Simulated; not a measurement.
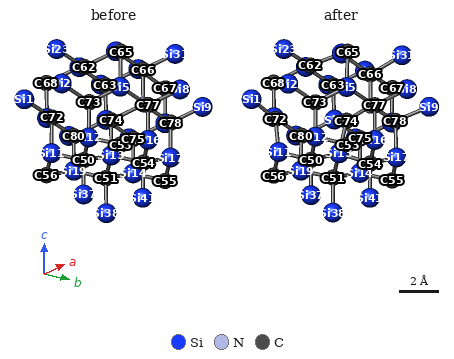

The structure of a defect cell of composition Si₄₆NC₄₈ (cell charge −2) before (left) and after (right) a relaxation, at one scale.

Style: ball-and-stick. Shown: the atoms within 5.0 Å of the atom that moves most (axes of the cell of the calculation (origin shifted)), from a free direction.

Level of theory: DFT, PBEsol, PAW, plane waves. (plane-wave cutoff 420 eV; k-point mesh 1 × 1 × 1; mesh shifted by (0.25, 0.25, 0.25); collinear spin; atoms relaxed in a fixed cell; force threshold 0.03 eV/Å; at most 80 steps)

Describe what moved and what it gained.

The energy falls by 3.545 eV per cell of the calculation in 9 geometry steps. The largest force component goes from 2.2 to 0.016 eV/Å. A C atom moves most: 0.43 Å along [2 3 0]. Largest moves by element: C 0.43 Å, Si 0.13 Å, N 0.07 Å. The cell doesn't change. Among the contacts that change: C–N 1.889 → 1.522 Å, C–N 1.876 → 1.630 Å, C–N 1.883 → 1.690 Å, C–Si 1.923 → 1.810 Å. Bond angles that change, for instance: C–Si–C 109.1° → 122.9°, C–Si–C 109.1° → 120.4°, Si–C–Si 111.2° → 103.1°. The program noted that the starting moments weren't kept.

Limits of the set-up: the cell is charged, on a uniform background, and energies carry no finite-size correction.

Cost: the PBEsol relaxation behind this (95 atoms in its input) needed 11 s of wall time on one NVIDIA GB200 GPU, with 8 threads of Arm Neoverse V2. Command: `dft run in.yaml --threads 8 --pin off --max-ram 118750MiB --runs-dir r --events-out ev --progress --plain --backend cuda --devices 0, --max-vram 170GiB`. The host was shared, and the program was a development build.
